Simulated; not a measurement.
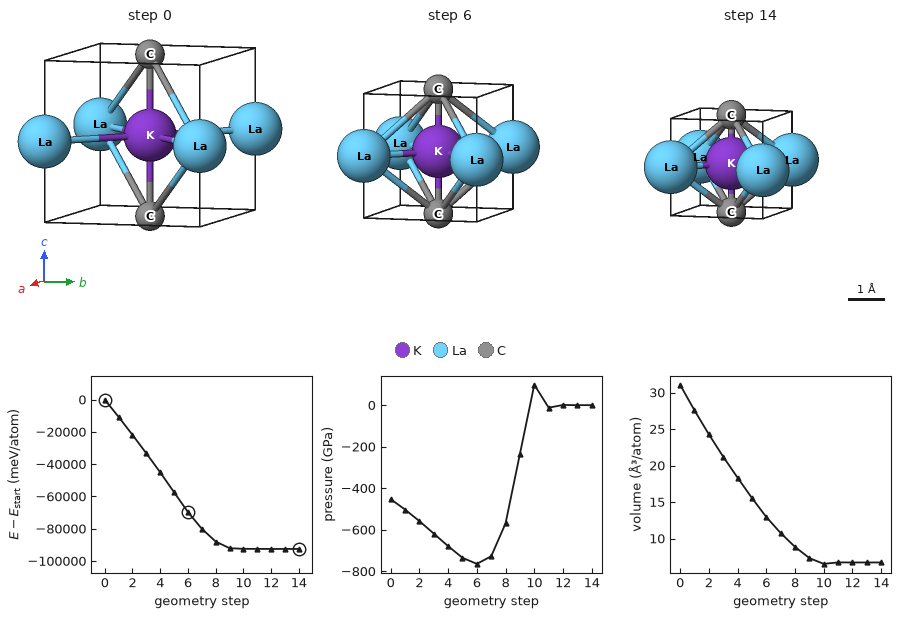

Frames of a relaxation of solid KLaC (a generated structure, set up in Cmmm), marked on the history of the run. Style: ball-and-stick. Shown: the cell of the calculation, slightly off an axis.

Level of theory: DFT PBE, scalar-relativistic, plane waves, PAW; settings changed.

The input:
```yaml
crystal:
  lattice:
    - [3.0185097996, -3.3604534026, 0.0]
    - [3.0185097996, 3.3604534026, 0.0]
    - [0.0, 0.0, 4.5949639158]
  atoms:
    - { symbol: K, position: [0.5, 0.5, 0.5] }
    - { symbol: La, position: [0.0, 0.0, 0.5] }
    - { symbol: C, position: [0.5, 0.5, 0.0] }
basis:
  ecutwfc: "20 eV"
kpoints:
  mp_grid: { grid: [10, 10, 10] }
hamiltonian:
  xc: pbe
scf:
  occupations: { method: gaussian, width: 0.1 }
  max_iter: 50
output:
  forces: true
  eigenvalues: true
  stress: true
relax:
  adjacent_minimum: "off"
  f_tol: 0.01
  max_steps: 80
  cell: { stress_tol: 0.05 }
```

Run as
```bash
dft run input.yaml --threads 1 --pin off --max-ram 2048MiB --backend cpu --events-out ev --progress --plain --runs-dir out
```

What happens along the run?

Answer. The relaxation's steps had converged, but the run as a whole did not end as converged. The input was poor on purpose: a cutoff far too low. The energy falls by 92510 meV per atom in 14 geometry steps. All forces vanish by symmetry, so only the cell relaxes. The pressure goes from −452.29 to 0.00 GPa. No atom moves by more than 0.005 Å relative to the cell. The drawn cell changes as follows: a = b 4.517 → 2.703 Å (−40.2 %), c 4.595 → 2.760 Å (−39.9 %), γ 96.1° → 91.3°; the volume changes by −78.4 %. Some distances before and after: K1–La2 5.693 → 3.370 Å, K1–La2 (another image) 5.498 → 3.346 Å, K1–K1 4.595 → 2.760 Å, La2–La2 4.595 → 2.760 Å. New near contacts form: La2–C3 (4.07 → 2.37 Å). The space group stays Cmmm (No. 65). The run took 13 s on 1 thread of Arm Neoverse V2 (shared host), peak memory 0.28 GiB. From step 0 to 6: volume −58.3 %, energy −69653 meV per atom. From step 6 to 14: volume −48.1 %, energy −22857 meV per atom.

```tsv
step	E − E(0), meV/atom	pressure, GPa	volume, Å³/atom
0	0.00	-452.29	31.073
1	-10720.62	-502.41	27.573
2	-21827.17	-558.04	24.291
3	-33295.11	-618.10	21.219
4	-45046.91	-678.60	18.347
5	-57387.30	-734.75	15.563
6	-69652.88	-764.05	12.955
7	-79998.85	-727.31	10.757
8	-87909.20	-568.84	8.857
9	-92041.27	-234.34	7.324
10	-92448.27	98.43	6.529
11	-92466.24	-12.20	6.732
12	-92510.20	0.94	6.720
13	-92510.21	-0.01	6.722
14	-92510.21	0.00	6.722
```

Limits of the set-up: the cutoff lies below the recommended one.
